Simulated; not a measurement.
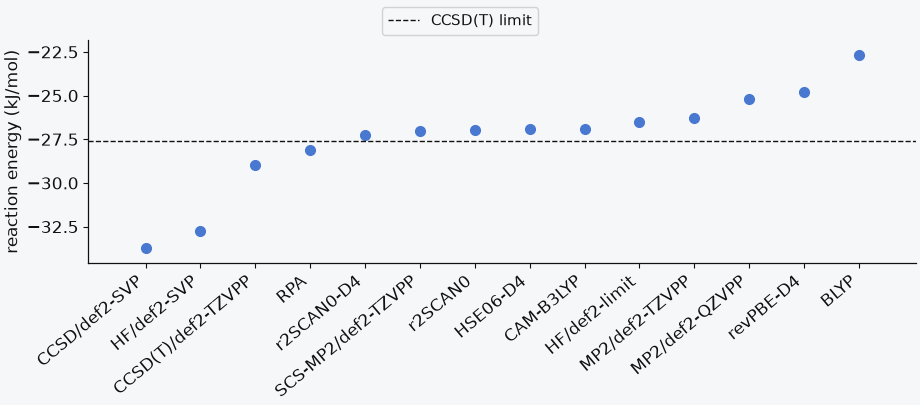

Electronic reaction energy of Si₂H₃OF₂ (F[Si](F)O[SiH3]) [doublet] → Si₂H₃OF₂ (F[SiH](F)O[SiH2]) [doublet] (SMILES in brackets) at several levels (functionals in def2-TZVPP unless a basis is named), isolated molecules at PBE0-D4 triple-zeta geometries, minima by their frequencies, no zero-point or thermal terms. The line is frozen-core CCSD(T) at the basis limit (MP2 extrapolated from triple and quadruple zeta, plus CCSD(T) less MP2 in a smaller set). RPA holds a correlation term that converges slowly with the basis, so part of the distance to the limit is basis error. No dispersion term is added to r2SCAN0, CAM-B3LYP and BLYP. The distance of CCSD/def2-SVP, HF/def2-SVP, CCSD(T)/def2-TZVPP, SCS-MP2/def2-TZVPP, MP2/def2-TZVPP and MP2/def2-QZVPP to the limit includes basis error.

> What range do the values span, the line included?

From −33.7 kJ/mol (CCSD/def2-SVP) to −22.7 kJ/mol (BLYP).

> Give the values.

```tsv
level	kJ/mol	less CCSD(T) limit
CCSD/def2-SVP	−33.7	−6.1
HF/def2-SVP	−32.7	−5.1
CCSD(T)/def2-TZVPP	−29.0	−1.4
RPA	−28.1	−0.5
r2SCAN0-D4	−27.3	0.3
SCS-MP2/def2-TZVPP	−27.0	0.6
r2SCAN0	−27.0	0.6
HSE06-D4	−26.9	0.7
CAM-B3LYP	−26.9	0.7
HF/def2-limit	−26.5	1.1
MP2/def2-TZVPP	−26.3	1.3
MP2/def2-QZVPP	−25.2	2.4
revPBE-D4	−24.8	2.8
BLYP	−22.7	4.9
CCSD(T) limit	−27.6	0.0
```

Note: one conformer of each flexible molecule.
